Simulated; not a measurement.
## How basis sets differ on C2H4Si (SMILES C#C[SiH3])

C2H4Si has 7 atoms, charge 0, and is taken as a singlet. As SMILES, `C#C[SiH3]`. Geometry: relaxed at PBE0-D4/def2-TZVP.

Quantity: the HOMO–LUMO gap, in eV. The values are calculated.

```
                              level  kind  program  value (eV)  CPU time
PBEsol/6-31G* (Cartesian functions)   GGA  unnamed        6.18    0.96 s
                     PBEsol/cc-pVDZ   GGA  unnamed        6.14     1.1 s
                     PBEsol/cc-pVTZ   GGA  unnamed        6.07     2.1 s
                     PBEsol/pcseg-2   GGA  unnamed        6.02     2.1 s
                  PBEsol/def2-TZVPP   GGA  unnamed        6.03     2.3 s
                 PBEsol/aug-cc-pVTZ   GGA  unnamed        6.00       5 s
                     PBEsol/cc-pVQZ   GGA  unnamed        6.04     4.4 s
```

The values span 6.00 to 6.18 eV. Orbital gaps aren't excitation energies. Times are those of the runs behind each value, whatever else they computed, on shared processors: orders of magnitude only.

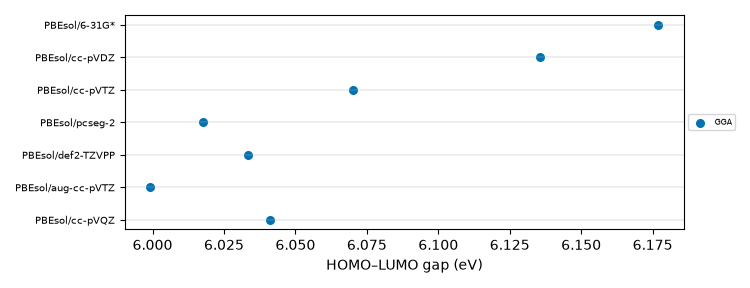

The values of the table, level by level.

Cost: 7 timed runs behind this (inputs of 7 atoms) took 0.96 to 5.1 s of wall time each (median 2.1 s), on one thread of Arm Neoverse V2. Launch command of the longest: `dft run in.yaml --threads 1 --pin off --max-ram 2610MiB --events-out events.jsonl --progress --plain --runs-dir runs`. The hosts were shared, and the program was a development build.
